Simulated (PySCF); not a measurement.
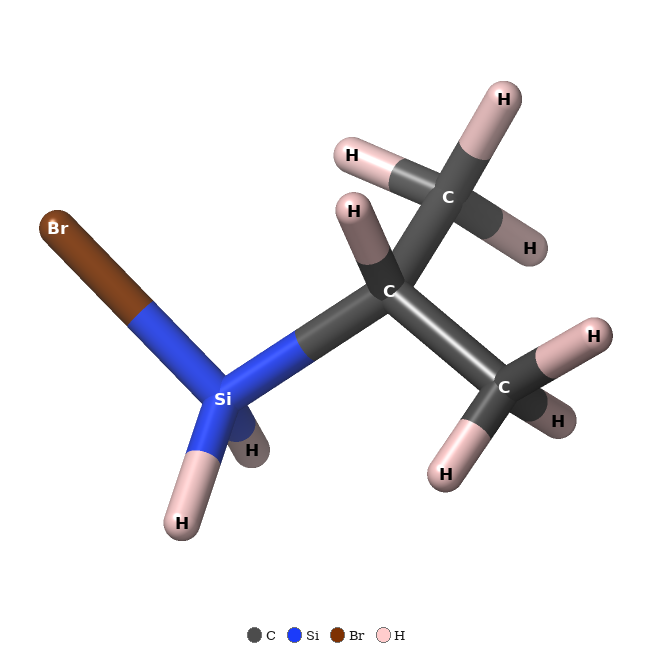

Geometry: a frame of a GFN2-xTB molecular-dynamics simulation, not a minimum. Level of theory: PBE0/pcSseg-1, gas phase (PySCF 2.14.0).

Predict the main results.

The species is C₃H₉BrSi (`CC(C)[SiH2]Br`).
- dipole moment: 1.51 D
- HOMO energy (Kohn–Sham orbital): −7.96 eV
- LUMO energy (Kohn–Sham orbital): −0.19 eV
- HOMO–LUMO gap: 7.76 eV

Run time: the PBE0/pcSseg-1 NMR shielding run behind this (14 atoms in its input) needed 47 s of wall time on one thread (processor not recorded).
